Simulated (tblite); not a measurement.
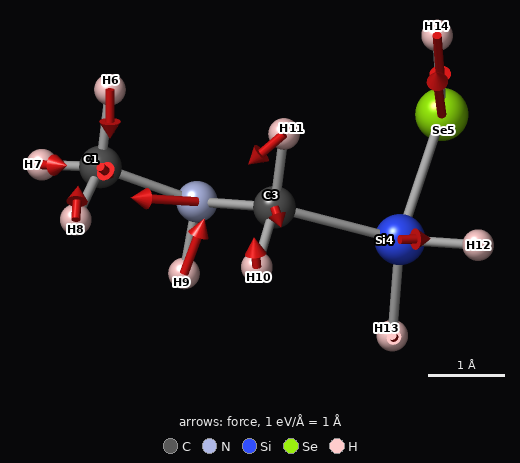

Starting geometry of C$_{2}$H$_{9}$NSeSi with the computed forces as red arrows. The picture is a ball-and-stick view, seen at a tilt.

The calculation used tblite, GFN2-xTB geometry optimisation, gas phase. 

Q: Is this structure relaxed? If not, where do the atoms go?

A: It isn't relaxed: the largest force vector, on the Se atom, is 1.14 eV/Å. The final displacements have little in common with the starting forces (cosine between the two patterns 0.29). After 102 geometry steps the energy has fallen by 7.46 kcal/mol. The atom that moves furthest after the best rigid fit is an H atom (1.96 Å). By element the largest moves are H 1.96 Å, Se 0.31 Å, N 0.31 Å, C 0.29 Å, Si 0.26 Å. Near-neighbour distances that change, for instance: H–Se 1.529 → 1.442 Å, C–Si 1.885 → 1.915 Å, Se–Si 2.295 → 2.265 Å, C–N 1.480 → 1.451 Å. Bond angles that change, for instance: C–Si–Se 108.8° → 102.4°, C–N–C 109.7° → 114.1°, N–C–H 111.5° → 107.4°. Among other motions, groups turn about Se–Si by about 70°, C–Si by about 25°.

Time and hardware: the GFN2-xTB geometry optimisation behind this (14 atoms in its input) took 0.43 s (wall time) on one thread of Intel Xeon 6975P-C, with a peak memory of 0.18 GiB. The host was shared, so the time is rough.
